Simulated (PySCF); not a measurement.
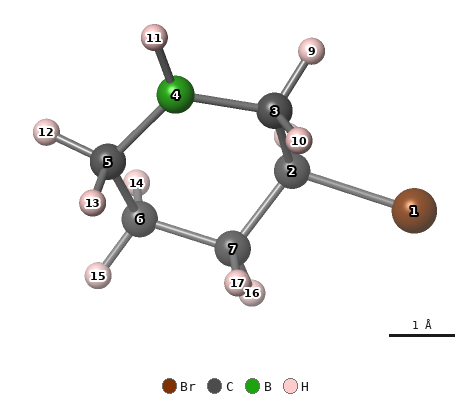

Fig. 1: The structure as given in the input (ball-and-stick view, seen at a tilt; atoms are numbered from 1 in the order of the input).

# Run report: C$_{5}$H$_{10}$BBr, NMR shielding calculation

C$_{5}$H$_{10}$BBr, computed with GIAO KT3/pcSseg-1 NMR shielding, non-relativistic, gas phase (PySCF 2.14.0).

The geometry comes from this level: GFN2-xTB. It belongs to a series of runs on one base structure; here: KT3/pcSseg-1; grid level 4; conv 1e-06. Figures and captions count atoms from 1; the log counts them from 0 in places.

## The input
```
{"job": {"kind": "nmr", "xc": "KT3", "basis": "pcSseg-1", "pop": false, "grid": 4, "scf": {"conv": 1e-06}}, "charge": 0, "multiplicity": 1}
Br    -2.772579    -1.610255    -0.618682
C     -1.052459    -0.606980    -0.667218
C      0.097732    -1.522737    -0.288521
B      1.431293    -0.761946     0.065783
C      1.356636     0.746045     0.494659
C      0.082837     1.482575     0.065394
C     -1.155781     0.604900     0.241438
H     -0.965582    -0.289321    -1.708884
H      0.228306    -2.293337    -1.052011
H     -0.167148    -2.067994     0.626810
H      2.440277    -1.353670     0.117428
H      2.231356     1.322794     0.187128
H      1.400161     0.735328     1.591301
H      0.167935     1.766893    -0.986499
H     -0.040701     2.400901     0.643551
H     -2.052039     1.180123    -0.002912
H     -1.237243     0.278712     1.281326
```

The first line tells a small driver script what to run in PySCF; the rest is the geometry in Å.

Machine: 1 CPU thread, shared host.

Run as:
```bash
OMP_NUM_THREADS=1 python <driver script> task.json out
```

## The program's output
```
final grid: 358416 points
cycle   1  E = -2808.0289184671  dE = -7.049e-01  |g| = 6.981e-01  |ddm| = 3.701e+00
cycle   2  E = -2807.9275772810  dE =  1.013e-01  |g| = 8.250e-01  |ddm| = 1.427e+00
cycle   3  E = -2808.1033739459  dE = -1.758e-01  |g| = 2.187e-01  |ddm| = 1.107e+00
cycle   4  E = -2808.1134222512  dE = -1.005e-02  |g| = 1.128e-01  |ddm| = 3.747e-01
cycle   5  E = -2808.1165700266  dE = -3.148e-03  |g| = 1.809e-02  |ddm| = 1.279e-01
cycle   6  E = -2808.1166441007  dE = -7.407e-05  |g| = 6.375e-03  |ddm| = 2.564e-02
cycle   7  E = -2808.1166529265  dE = -8.826e-06  |g| = 1.008e-03  |ddm| = 6.813e-03
cycle   8  E = -2808.1166531163  dE = -1.898e-07  |g| = 4.442e-04  |ddm| = 1.403e-03
converged SCF energy = -2808.1166531163

GIAO shielding tensors (ppm)
atom      isotropic    diamagn.    paramagn.     s11        s22        s33       span
  0 Br    1937.933    3126.699   -1188.766   1240.415   1607.847   2965.537   1725.122
  1 C      115.428     244.697    -129.270     72.400    116.586    157.297     84.897
  2 C      137.923     250.389    -112.466    109.874    142.595    161.301     51.427
  3 B       19.673     190.529    -170.856    -52.396     -4.532    115.948    168.344
  4 C      155.240     250.555     -95.315    133.485    154.339    177.895     44.409
  5 C      152.799     247.585     -94.786    141.430    149.763    167.203     25.773
  6 C      139.669     248.104    -108.435    127.352    132.258    159.397     32.045
  7 H       27.288      30.677      -3.390     22.540     27.158     32.165      9.625
  8 H       28.766      29.344      -0.577     24.588     27.529     34.181      9.593
  9 H       29.943      29.667       0.276     26.626     29.188     34.015      7.390
 10 H       24.219      29.158      -4.939     19.814     26.203     26.640      6.827
 11 H       29.747      29.165       0.583     25.001     28.349     35.892     10.891
 12 H       30.710      29.905       0.805     26.383     29.205     36.542     10.159
 13 H       30.091      31.275      -1.184     26.022     29.537     34.713      8.690
 14 H       29.621      29.801      -0.180     24.345     28.445     36.072     11.727
 15 H       29.261      30.196      -0.935     23.680     30.971     33.132      9.452
 16 H       29.833      31.514      -1.681     25.912     31.038     32.548      6.636
```

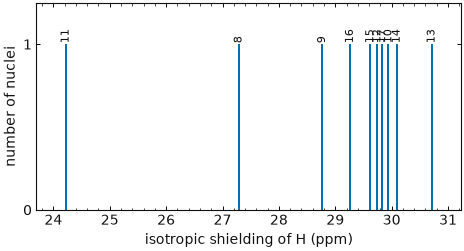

Fig. 2: Isotropic shieldings of the hydrogen nuclei in this fixed geometry, labelled by atom number; shielding grows to the right, so chemical shift grows to the left. The least shielded is H11 (24.2 ppm), the most shielded H13 (30.7 ppm).

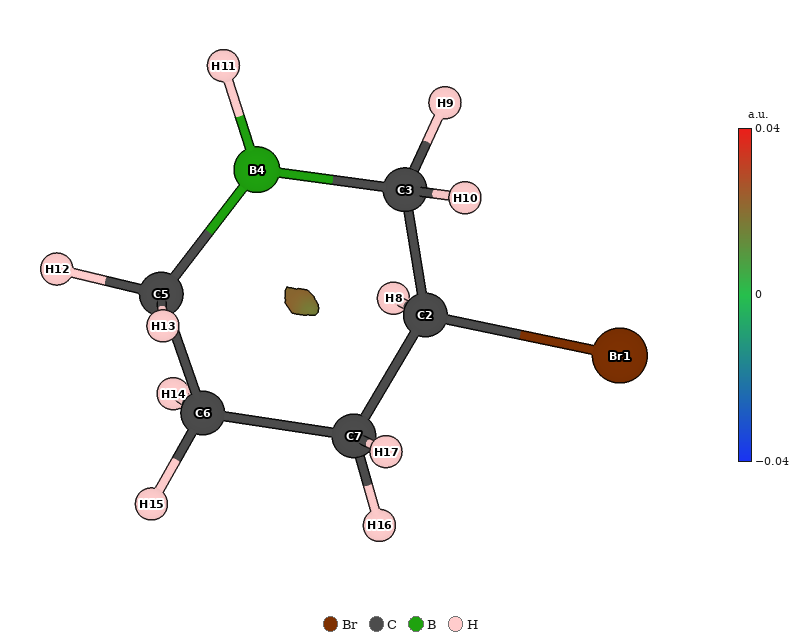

Fig. 3: Non-covalent interaction (NCI) plot: the surface where the reduced density gradient is 0.4, for densities under 0.05 a.u., coloured by sign(λ₂)ρ; seen at a tilt.

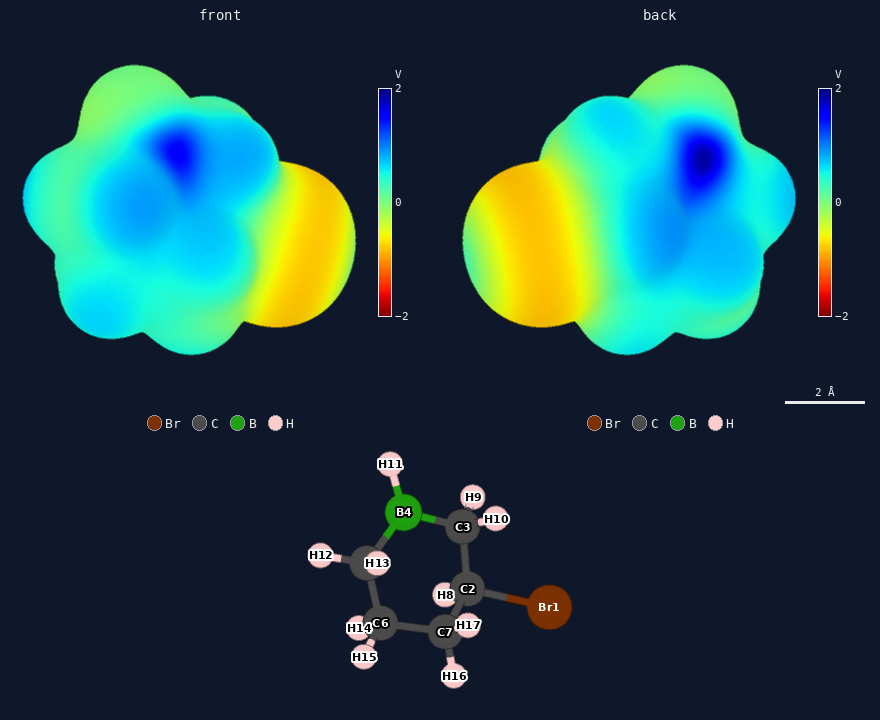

Fig. 4: The molecular electrostatic potential painted on the density surface at 0.002 e/bohr³, seen at a tilt and from behind; the colour scale runs from red (negative) to blue (positive). The bare structure is drawn below in the same view.

## Results in brief

| quantity | value |
| --- | --- |
| outcome | converged |
| total energy | −2808.116653 hartree |
| HOMO | −6.37 eV |
| LUMO | −2.12 eV |
| dipole moment | 2.38 D |
| isotropic shielding, Br | 1937.9 ppm |
| isotropic shielding, C | 115.4 to 155.2 ppm |
| isotropic shielding, B | 19.7 ppm |
| isotropic shielding, H | 24.2 to 30.7 ppm |
| wall time | 45 s |
| peak memory | 0.77 GiB |

## Remarks

Settings chosen away from the usual ones: KT3/pcSseg-1; grid level 4; conv 1e-06. Spin–orbit coupling is left out, which matters for the heavy atoms.

Hardware: one thread of Intel Xeon 6975P-C. The machine was shared with other jobs.
